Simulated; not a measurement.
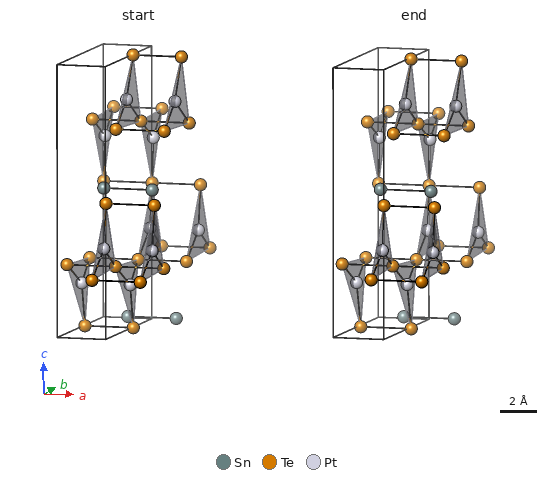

The structure of a crystal of SnTe3Pt2 (a generated structure, set up in P1) (coarse preliminary run) before (left) and after (right) a relaxation, at one scale.

Style: polyhedral. Shown: the cell of the calculation, repeated 2 × 1 × 1 with one cell outlined, slightly off an axis.

Computed with an electronic-structure code, DFT PBE, scalar-relativistic, plane waves, PAW. Settings: plane-wave cutoff 420 eV; k-point mesh 8 × 4 × 2; occupations gaussian; smearing width 0.2 eV; no spin polarisation; cell and atoms relaxed; force threshold 0.025 eV/Å; at most 60 steps.

> Describe what moved and what it gained.

The run was cut off at its time limit before the relaxation converged, so the last structure is only a point on the way. The atom that moves furthest relative to the cell is a Te atom (0.19 Å along [1 −2 1]). By element the largest moves are Te 0.19 Å, Pt 0.12 Å, Sn 0.05 Å. The drawn cell changes as follows: a 2.863 → 2.990 Å (+4.4 %), b 9.256 → 9.049 Å (−2.2 %), c 15.663 → 15.484 Å (−1.1 %); the volume changes by +0.9 %. Among the contacts that change: Pt–Te 2.846 → 2.591 Å, Pt–Te 2.789 → 2.536 Å, Pt–Te 2.779 → 2.573 Å, Pt–Te 2.807 → 2.627 Å. Among the angles between lasting bonds that change: Te–Pt–Te 117.3° → 114.4°, Te–Pt–Te 112.6° → 114.9°, Te–Pt–Te 123.4° → 125.7°. The space group stays P1 (No. 1). After 1 geometry step the energy has fallen by 74.2 meV per atom. Largest force component: 1.4 eV/Å at the start, 0.55 eV/Å at the end. Pressure: 1.22 GPa at the start and −0.41 GPa at the end. Cost: 9.2 min on 1 thread of Intel(R) Xeon(R) Processor @ 2.70GHz (shared host), peak memory 1.4 GiB.
